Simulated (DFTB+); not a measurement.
Run report: C₄H₈Ge, single-point calculation

System: C₄H₈Ge.
Method: GFN2-xTB, R-SCC, dispersion built in (DFTB+ 25.1).

The geometry comes from this level: GFN2-xTB.

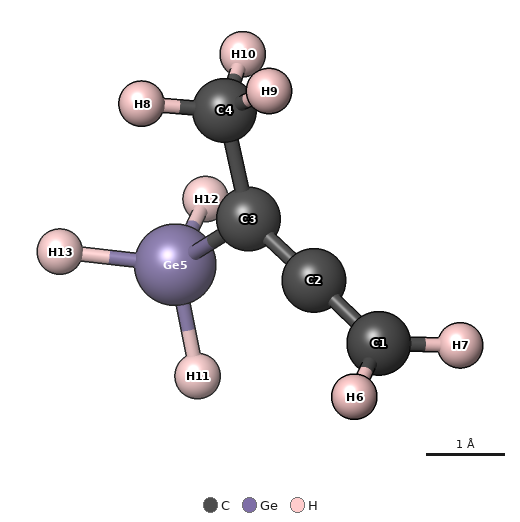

The structure as given in the input (ball-and-stick view, seen at a tilt; atoms are numbered from 1 in the order of the input). Sticks mark near contacts. Bond lengths as drawn: C–C 1.30 to 1.50 Å, C–Ge 1.96 Å, C–H 1.08 to 1.09 Å and Ge–H 1.49 to 1.50 Å.

The input (dftb_in.hsd)
```
Geometry = GenFormat {
  13 C
  C Ge H
     1  1     -0.687750      1.915510     -1.435790
     2  1     -0.370720      0.970140     -0.607680
     3  1     -0.039460      0.008880      0.199390
     4  1     -0.342290      0.028670      1.672590
     5  2      0.892250     -1.578190     -0.469860
     6  3     -0.022660      2.739890     -1.640480
     7  3     -1.630600      1.917130     -1.959130
     8  3      0.586250     -0.035070      2.241700
     9  3     -0.870010      0.936560      1.957140
    10  3     -0.954080     -0.835020      1.936900
    11  3      1.244940     -1.449240     -1.914750
    12  3      0.046480     -2.803530     -0.293670
    13  3      2.147660     -1.815730      0.313650
}
Hamiltonian = xTB {
  Method = "GFN2-xTB"
  Charge = 0
  Filling = Gaussian {
    Temperature [K] = 300
  }
}
Options = {
  WriteResultsTag = Yes
}
InputVersion = 25.1
```

Launched with:
```bash
dftb+ > run.log
```

Output
```
|  DFTB+ development version (commit: a23bfb2)

Reading input file 'dftb_in.hsd'
Parser version: 14

--------------------------------------------------------------------------------

Processed input in HSD format written to 'dftb_pin.hsd'

Starting initialization...
--------------------------------------------------------------------------------
OpenMP threads:              1
Chosen random seed:          197104816
Current stacksize:           unlimited
Mode:                        Static calculation
Self consistent charges:     Yes
SCC-tolerance:                 0.100000E-04
Max. scc iterations:                    100
Shell resolved Hubbard:      Yes
Spin polarisation:           No
Nr. of up electrons:            14.000000
Nr. of down electrons:          14.000000
Periodic boundaries:         No
Electronic solver:           Relatively robust
Mixer:                       Broyden mixer
Mixing parameter:                  0.200000
Nr. of chrg. vec. in memory:            100
Max. SCC-cycles:                        100
tblite library version:      0.3.0
-> parametrization:          GFN2-xTB
-> repulsion:                Yes
-> dispersion:               Yes
-> halogen bonding:          No
-> electrostatics:           Yes
   -> isotropic:             Yes
   -> anisotropic:           Yes
   -> third-order:           Yes
Electronic temperature:              0.950045E-03 H      0.258520E-01 eV
Initial charges:             Set automatically (system chrg:   0.000E+00)
Included shells:             C:  s, p
                            Ge:  s, p, d
                             H:  s
Extra options:
                             Mulliken analysis

--------------------------------------------------------------------------------

***  Geometry step: 0

 iSCC Total electronic   Diff electronic      SCC error
    1   -0.14729181E+02    0.00000000E+00    0.69528253E+00
    2   -0.14737171E+02   -0.14729181E+02    0.53725755E+00
    3   -0.14733585E+02   -0.79899244E-02    0.26257092E+00
    4   -0.14724968E+02    0.35853209E-02    0.68961519E-01
    5   -0.14724571E+02    0.86173138E-02    0.25779684E-01
    6   -0.14724680E+02    0.39725618E-03    0.15066938E-01
    7   -0.14724864E+02   -0.10918766E-03    0.24487120E-02
    8   -0.14724884E+02   -0.18378022E-03    0.16258503E-02
    9   -0.14724883E+02   -0.20639826E-04    0.37274063E-03
   10   -0.14724886E+02    0.13573029E-05    0.15456816E-03
   11   -0.14724886E+02   -0.32792586E-05    0.27747211E-04
   12   -0.14724886E+02   -0.99721291E-07    0.14307732E-04
   13   -0.14724886E+02    0.73758024E-07    0.79854459E-05

Total Energy:                      -14.4805323842 H         -394.0353 eV
Extrapolated to 0K:                -14.4805323842 H         -394.0353 eV
Total Mermin free energy:          -14.4805323842 H         -394.0353 eV
Force related energy:              -14.4805323842 H         -394.0353 eV

--------------------------------------------------------------------------------
--------------------------------------------------------------------------------
SCC                                    +       0.01 ( 84.1%)       0.02 ( 94.1%)
--------------------------------------------------------------------------------
Missing                                +       0.00 ( 15.9%)       0.00 (  5.9%)
Total                                  =       0.01 (100.0%)       0.02 (100.0%)
--------------------------------------------------------------------------------
```

File detailed.out
```
Gaussian distribution function

Calculation with static geometry

********************************************************************************
 iSCC Total electronic   Diff electronic      SCC error
   13   -0.14724886E+02    0.73758024E-07    0.79854459E-05
********************************************************************************

 Total charge:    -0.00000000

 Atomic gross charges (e)
 Atom           Charge
    1      -0.10381412
    2      -0.01694383
    3      -0.04070037
    4      -0.09175572
    5       0.09728463
    6       0.05070200
    7       0.05074031
    8       0.04418746
    9       0.03701608
   10       0.04409235
   11      -0.02059286
   12      -0.02531765
   13      -0.02489827

Nr. of electrons (up):     28.00000000
Atom populations (up)
 Atom       Population
    1       4.10381412
    2       4.01694383
    3       4.04070037
    4       4.09175572
    5       3.90271537
    6       0.94929800
    7       0.94925969
    8       0.95581254
    9       0.96298392
   10       0.95590765
   11       1.02059286
   12       1.02531765
   13       1.02489827

l-shell populations (up)
 Atom Sh.   l       Population
    1   1   0       1.05798773
    1   2   1       3.04582639
    2   1   0       1.13026868
    2   2   1       2.88667514
    3   1   0       1.09006778
    3   2   1       2.95063259
    4   1   0       1.03498539
    4   2   1       3.05677033
    5   1   0       1.58776910
    5   2   1       2.14143469
    5   3   2       0.17351158
    6   1   0       0.94929800
    7   1   0       0.94925969
    8   1   0       0.95581254
    9   1   0       0.96298392
   10   1   0       0.95590765
   11   1   0       1.02059286
   12   1   0       1.02531765
   13   1   0       1.02489827

Orbital populations (up)
 Atom Sh.   l   m       Population  Label
    1   1   0   0       1.05798773  s
    1   2   1  -1       1.00121230  p_y
    1   2   1   0       1.03527598  p_z
    1   2   1   1       1.00933811  p_x
    2   1   0   0       1.13026868  s
    2   2   1  -1       0.95077629  p_y
    2   2   1   0       0.96316678  p_z
    2   2   1   1       0.97273208  p_x
    3   1   0   0       1.09006778  s
    3   2   1  -1       0.97675362  p_y
    3   2   1   0       0.94101715  p_z
    3   2   1   1       1.03286182  p_x
    4   1   0   0       1.03498539  s
    4   2   1  -1       1.03558040  p_y
    4   2   1   0       0.98889605  p_z
    4   2   1   1       1.03229388  p_x
    5   1   0   0       1.58776910  s
    5   2   1  -1       0.70357491  p_y
    5   2   1   0       0.71863196  p_z
    5   2   1   1       0.71922782  p_x
    5   3   2  -2       0.04612504  d_xy
    5   3   2  -1       0.03491722  d_yz
    5   3   2   0       0.00614575  d_z2
    5   3   2   1       0.04138617  d_xz
    5   3   2   2       0.04493740  d_x2-y2
    6   1   0   0       0.94929800  s
    7   1   0   0       0.94925969  s
    8   1   0   0       0.95581254  s
    9   1   0   0       0.96298392  s
   10   1   0   0       0.95590765  s
   11   1   0   0       1.02059286  s
   12   1   0   0       1.02531765  s
   13   1   0   0       1.02489827  s

Fermi level:                        -0.2911108536 H           -7.9215 eV
Band energy:                       -13.8790062361 H         -377.6670 eV
TS:                                  0.0000000000 H            0.0000 eV
Band free energy (E-TS):           -13.8790062361 H         -377.6670 eV
Extrapolated E(0K):                -13.8790062361 H         -377.6670 eV
Input / Output electrons (q):     28.0000000000     28.0000000000

Energy H0:                         -14.7394019444 H         -401.0795 eV
Energy SCC:                          0.0145158992 H            0.3950 eV
Total Electronic energy:           -14.7248860453 H         -400.6845 eV
Repulsive energy:                    0.2520250305 H            6.8580 eV
Total energy:                      -14.4805323842 H         -394.0353 eV
Extrapolated to 0:                 -14.4805323842 H         -394.0353 eV
Total Mermin free energy:          -14.4805323842 H         -394.0353 eV
Force related energy:              -14.4805323842 H         -394.0353 eV

Non-constrained calculation

SCC converged

Dipole moment:   -0.13429397    0.19698912    0.17138680 au
Dipole moment:   -0.34134124    0.50069643    0.43562182 Debye
```

File band.out
```
 KPT            1  SPIN            1  KWEIGHT    1.0000000000000000
     1    -17.1544  2.00000
     2    -16.6328  2.00000
     3    -16.3727  2.00000
     4    -15.6102  2.00000
     5    -13.9188  2.00000
     6    -13.4529  2.00000
     7    -13.2872  2.00000
     8    -13.0629  2.00000
     9    -12.9182  2.00000
    10    -11.8962  2.00000
    11    -11.8552  2.00000
    12    -11.7542  2.00000
    13    -10.4621  2.00000
    14    -10.4557  2.00000
    15     -5.3873  0.00000
    16     -5.3049  0.00000
    17     -2.8498  0.00000
    18     -2.7515  0.00000
    19     -2.5197  0.00000
    20      0.7196  0.00000
    21      0.8320  0.00000
    22      1.7165  0.00000
    23      3.8621  0.00000
    24      5.2711  0.00000
    25      5.5400  0.00000
    26      6.1953  0.00000
    27      7.2512  0.00000
    28      8.9041  0.00000
    29     11.0108  0.00000
    30     22.0060  0.00000
    31     27.8794  0.00000
    32     29.8014  0.00000
    33     31.0343  0.00000
```

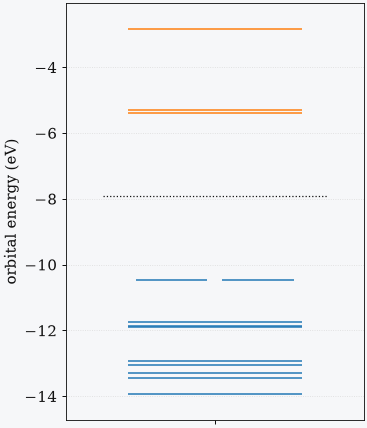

Orbital energies near the frontier; the dotted line parts filled from empty levels, and levels within 0.02 eV of each other stand side by side. Highest filled −10.46 eV, lowest empty −5.39 eV, 5.07 eV apart.

Results in brief

| quantity | value |
| --- | --- |
| outcome | converged |
| Mermin free energy | −14.480532 hartree |
| basis functions | 33 |
| HOMO | −10.46 eV |
| LUMO | −5.39 eV |
| dipole moment | 0.75 D |
| hardware | 1 thread of AMD EPYC (Zen 3), 24 GiB of memory available, shared host |
| peak memory | 0.072 GiB |

Notes

Settings noted for this run: electronic_temperature.

Timing: the DFTB+ run behind this (13 atoms in its input) took 0.06 s of wall time on one thread of AMD EPYC 7B13 (Zen 3). The machine was shared with other jobs.
